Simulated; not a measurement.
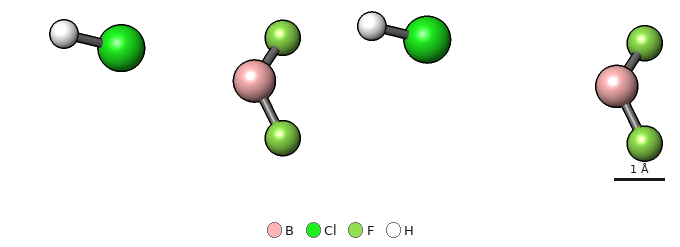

Two geometries of BHClF₂ (multiplicity 2), drawn at one scale. One is the start of a relaxation, the other its converged end. The picture is a ball-and-stick view, seen at a tilt.

Level of theory: UHF/def2-SVP. (collinear spin; force threshold 0.03 eV/Å; at most 50 steps)

Question: Which geometry has the lower energy?

Answer: The right one is the relaxed one. The run was meant to prepare an end point of a later path (reaction) calculation, from a guessed geometry; whether the relaxed structure still is that end point isn't judged here. Over 7 geometry steps the energy falls by 0.161 eV. The largest force component goes from 1.8 to 0.0079 eV/Å. The Cl atom moves most after the best rigid fit: 0.79 Å. Largest moves by element: Cl 0.79 Å, H 0.74 Å, B 0.51 Å, F 0.51 Å. Near-neighbour distances that change, for instance: Cl–H 1.321 → 1.272 Å. The run took 7.8 s on 1 thread of Arm Neoverse V1, on a shared host, peak memory 0.12 GiB.

Limits of the set-up: the start holds two separate molecules, 3.1 Å apart at their closest, whose relative position is a soft coordinate and is computed without a dispersion correction; Hartree-Fock leaves out electron correlation.
